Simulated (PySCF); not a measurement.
# One shape, several levels: doublet CHCl−

We compute a comparison of 6 runs (UHF/STO-3G, UHF/3-21G, U-wB97M-V/def2-TZVPPD, UM06-2X/def2-TZVPPD, USVWN5/def2-TZVPPD, UTPSS/def2-TZVPPD) of doublet CHCl−. 

Program for the calculation: PySCF 2.14.0.

4 further runs of the same task are left out: 4 set aside as unsound or not needed. Runs told in other sessions of the task aren't counted.

## (1) The structure to begin with

The species is CHCl− (3 atoms), meant as a doublet with charge -1. SMILES of the parent species: `[CH]Cl`. The coordinates come from a GFN2-xTB relaxation. That shape belongs to the parent species and isn't relaxed for this state.

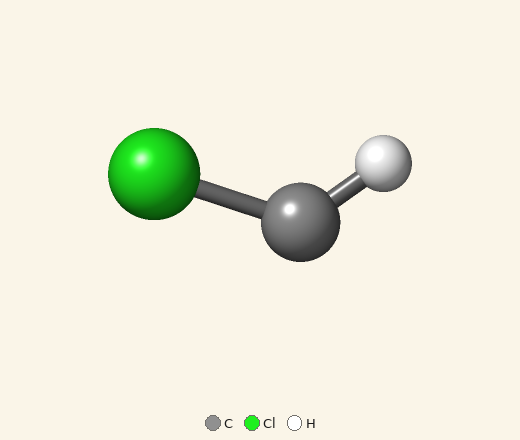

Viewed from a chosen angle; carbon grey, chlorine green, hydrogen white.

## (2) A single-point energy at UHF/STO-3G (run 1)

File mol.xyz:

```xyz
3
CHCl
C     -0.219390    -0.345910    -0.155120
Cl     1.166020    -0.020350     0.636770
H     -0.946630     0.366260    -0.481650
```

File run.py:

```python
from pyscf import gto, scf

mol = gto.M(
    atom='mol.xyz',
    max_memory=1860,
    charge=-1,
    verbose=3,
    basis='sto-3g',
    spin=1,
)

myscf = scf.UHF(mol)
myscf.conv_tol = 1e-10
myscf.kernel()
if not myscf.converged:
    myscf = myscf.newton().run(myscf.mo_coeff, myscf.mo_occ)

etot = myscf.e_tot
print('E(%s) = %.9f' % ('HF', etot))
```

Command:

```sh
$ OMP_NUM_THREADS=1 python run.py
```

Standard output:

```text
converged SCF energy = -492.2139726938  <S^2> = 0.75893779  2S+1 = 2.0089179
E(HF) = -492.213972694
```

Run time: 0.52 s. Hardware: 1 thread of Arm Neoverse V2, shared host; peak memory 0.099 GiB.

## (3) The energy at UHF/3-21G (run 2)

File input.py:

```python
from pyscf import gto, scf

system = gto.M(
    atom='''
C     -0.414587    -0.653675    -0.293134
Cl     2.203458    -0.038456     1.203321
H     -1.788871     0.692131    -0.910187
''',
    unit='bohr',
    charge=-1,
    verbose=3,
    max_memory=1860,
    spin=1,
    basis='3-21g',
)

mf = scf.UHF(system)
mf.conv_tol = 1e-10
mf.kernel()
if not mf.converged:
    mf = mf.newton().run(mf.mo_coeff, mf.mo_occ)

e_tot = mf.e_tot
print('E(%s) = %.9f' % ('HF', e_tot))
```

Command:

```sh
$ OMP_NUM_THREADS=1 python input.py
```

Standard output:

```text
converged SCF energy = -495.334465029327  <S^2> = 0.75881403  2S+1 = 2.0087947
E(HF) = -495.334465029
```

Wall time 0.52 s (1 thread of Arm Neoverse V2, shared host); peak memory 0.098 GiB.

Run 3 isn't shown in full; the table further down has it.

## (4) A single-point energy at UM06-2X/def2-TZVPPD (run 4)

File job.py:

```python
from pyscf import gto, dft

mol = gto.Mole()
mol.atom = '''
C     -0.414587    -0.653675    -0.293134
Cl     2.203458    -0.038456     1.203321
H     -1.788871     0.692131    -0.910187
'''
mol.max_memory = 1860
mol.spin = 1
mol.basis = 'def2-tzvppd'
mol.verbose = 4
mol.charge = -1
mol.unit = 'bohr'
mol.build()

ks = dft.UKS(mol)
ks.xc = 'm06-2x'
ks.conv_tol = 1e-10
ks.grids.level = 5
ks.kernel()
if not ks.converged:
    ks = ks.newton().run(ks.mo_coeff, ks.mo_occ)

e_final = ks.e_tot
print(f'total energy: {e_final:.8f} hartree')
```

Command:

```sh
$ OMP_NUM_THREADS=1 python job.py
```

Standard output:

```text
PySCF version 2.14.0

[... 53 lines left out ...]
WARN: HOMO -0.131141523013447 >= LUMO -0.131141523013444
[... 54 lines left out ...]
converged SCF energy = -498.77432937  <S^2> = 0.75833029  2S+1 = 2.008313
total energy: -498.77432937 hartree
```

Run time: 43 s. Hardware: 1 thread of Arm Neoverse V2, shared host; peak memory 0.57 GiB.

Run 5 isn't shown in full; the table further down has it.

## (5) A single-point energy at UTPSS/def2-TZVPPD (run 6)

File job.py:

```python
from pyscf import gto, dft

system = gto.M(
    atom='''
C     -0.414587    -0.653675    -0.293134
Cl     2.203458    -0.038456     1.203321
H     -1.788871     0.692131    -0.910187
''',
    max_memory=1860,
    verbose=3,
    spin=1,
    charge=-1,
    basis='def2-tzvppd',
    unit='bohr',
)

mf = dft.UKS(system)
mf.xc = 'tpss'
mf.grids.level = 5
mf.conv_tol = 1e-10
mf.kernel()
if not mf.converged:
    mf = mf.newton().run(mf.mo_coeff, mf.mo_occ)

energy = mf.e_tot
print('E = %.10f Eh' % energy)
```

Command:

```sh
$ OMP_NUM_THREADS=1 python job.py
```

Standard output:

```text
WARN: HOMO -0.167305582475258 >= LUMO -0.167305582475265

converged SCF energy = -498.840921307046  <S^2> = 0.7572371  2S+1 = 2.0072241
E = -498.8409213070 Eh
```

Run time: 42 s. Hardware: 1 thread of Arm Neoverse V2, shared host; peak memory 0.57 GiB.

## (6) The series

```tsv
run	level	integration grid	nlc grid	energy (Eh)	HOMO energy (eV)	LUMO energy (eV)	⟨S²⟩	wall time
1	UHF/STO-3G	–	–	-492.213973	4.94	20.65	0.759	0.52 s
2	UHF/3-21G	–	–	-495.334465	0.55	12.80	0.759	0.52 s
3	U-wB97M-V/def2-TZVPPD	5	1	-498.767145	-0.56	4.57	0.755	64 s
4	UM06-2X/def2-TZVPPD	5	–	-498.774329	0.56	4.15	0.758	43 s
5	USVWN5/def2-TZVPPD	5	–	-496.963800	2.50	3.62	0.756	12 s
6	UTPSS/def2-TZVPPD	5	–	-498.840921	2.56	3.85	0.757	42 s
```

## (7) What came out

| quantity | value |
| --- | --- |
| run 6: total energy | -498.84092 Eh |
| run 6: HOMO energy (highest over α and β) | 2.56 eV |
| run 6: LUMO energy (lowest over α and β) | 3.85 eV |
| run 6: ⟨S²⟩ | 0.757 |

Totals of different functionals can't be ranked against each other. In runs 1, 2, 4, 5, 6 the HOMO lies above zero, from self-interaction, a short basis or an electron that isn't bound. In run 1 the basis is minimal, so the values are rough. All runs together took 2.7 min, the longest 64 s.
